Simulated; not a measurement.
# How the atoms sit in GaSb

GaSb in the cubic space group Fm3̄m; a = 5.646 Å. The picture shows the structure after relaxing cell and atoms with LDA.

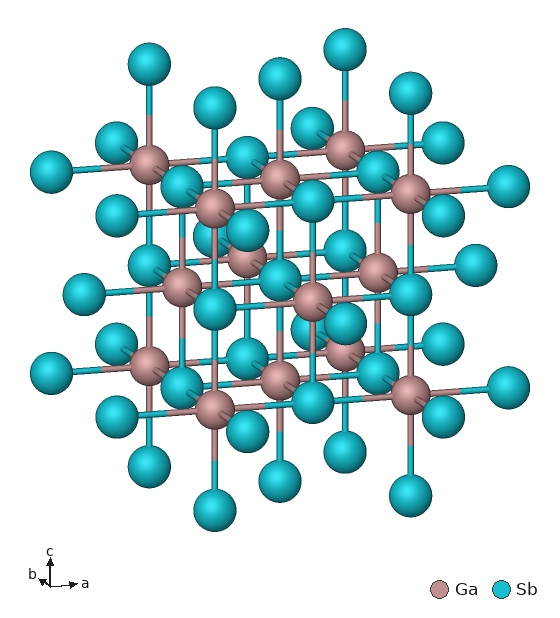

Atoms beyond the cell are drawn where they complete the neighbours of those inside.

Each Ga has six Sb neighbours, 2.82 Å away, at the corners of a regular octahedron. The GaSb₆ octahedra share edges and corners with one another. Each Sb is bound to six Ga. Taken together, the bonds run through the whole crystal in three dimensions.

The conventional cell holds 4 formula units in 180.0 Å³, which makes a density of 7.07 g/cm³. This arrangement was built for the calculation; it isn't taken from a measured crystal.

Measured cost: 2.2 s on 4 threads of AMD EPYC 9R45 (Zen 5), shared host (cell relaxation, LDA, GaSb, 2 atoms, k-mesh 12×12×12, cutoff 420 eV).
